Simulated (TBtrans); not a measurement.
# Phenylene between adatoms on two Au(111) faces, 3 x 3 cell: one junction, two ways to compute it

The conductance of phenylene between adatoms on two Au(111) faces, 3 x 3 cell, counted for one cell of the surface net, at zero bias, for electrons of each energy, on one geometry (PBE, SIESTA), by DZP basis; SZP basis. SZ, SZP and DZP are atomic-orbital bases of growing size. The atoms stand where they were built, without relaxation. Spin–orbit coupling is left out. Both spins are treated alike.

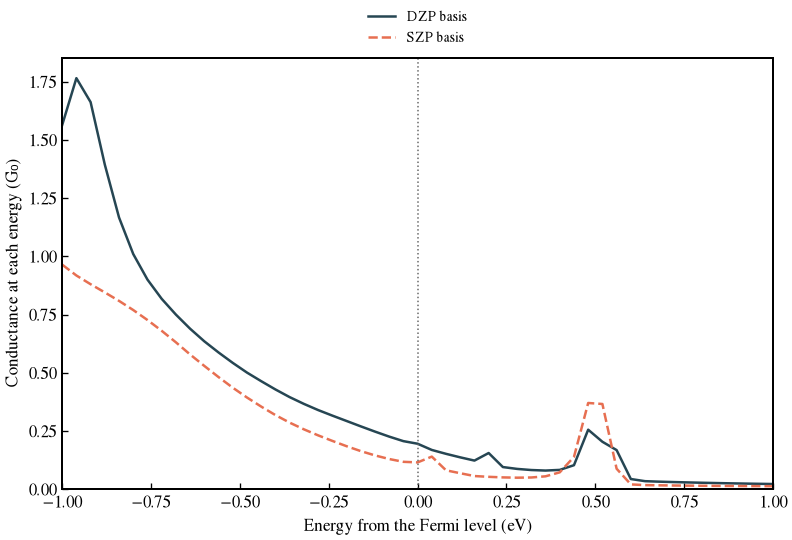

| run | conductance at the Fermi level (G₀ = 2e²/h) |
| --- | --- |
| DZP basis | 0.195 |
| SZP basis | 0.115 |

At the Fermi level the largest conductance, 0.195 G₀ (DZP basis), is 1.7 times the smallest, 0.115 G₀ (SZP basis). Over the whole window the curves differ from the first one by 0.22 (root mean square). The largest difference from the first one anywhere in the window is 0.85 G₀. Peaks and dips narrower than the step between energies can be missed or misdrawn.

Wall times in the study that this comes from, which may hold more runs than are used here (TBtrans, transmission, PBE, H2Au37C3, 84 atoms, k-mesh 4×4×2, transverse mesh 4×4), all on 4 MPI ranks of Arm Neoverse V1, shared host:

| basis | wall time |
| --- | --- |
| DZP | 29 min |
| SZP | 9.7 min |

Each time is that of one step. Some steps read the files of earlier runs, which need not all be listed here.
